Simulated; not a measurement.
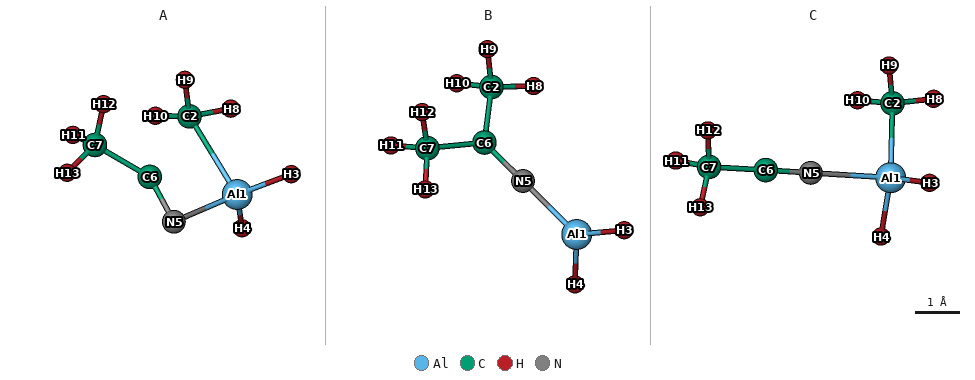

Three geometries of C$_{3}$H$_{8}$AlN: a saddle point and the two relaxed ends that it joins, in shuffled order. The picture is a ball-and-stick view, seen at a tilt. Sticks join atoms that are closer than about 1.2 times the sum of their covalent radii (a little more with hydrogen).

Stationary points at PBE0-D4/def2-TZVP, single-point energies with wB97M-V (def2-TZVPP where no basis is named). The energies are electronic, without zero-point or thermal terms, and both ends are the relaxed geometries reached downhill from the saddle, with any fragments still in contact.

### Which frame is the transition state, what reaction does it lead through, and what barrier is to be expected?

Frame A is the saddle point. From C over the saddle to B, a bond forms: C2–C6 (4.04 → 2.08 → 1.51 Å). A bond breaks: Al1–C2 (1.97 → 2.15 → 4.01 Å). Bonds that stay but change much: Al1–N5 (2.03 → 1.91 → 1.74 Å). The saddle has one imaginary mode, 376i cm⁻¹. The end C keeps a soft imaginary mode of 21i cm⁻¹, so it isn't quite a minimum. With wB97M-V the barrier is 28.2 kcal/mol from C and 34.4 kcal/mol from B, and B lies 6.2 kcal/mol below C.

Wall times with 13 atoms in the input: wB97M-V/def2-TZVPP (3 runs), 3 to 3.6 s each; PBE0-D4/def2-TZVP vibrational analysis (3 runs), 90 s to 1.7 min each. They ran on 8 threads of Intel Xeon Platinum 8488C. The times give a sense of scale, and aren't a controlled comparison. The hosts were shared with other jobs. The program was a development build.
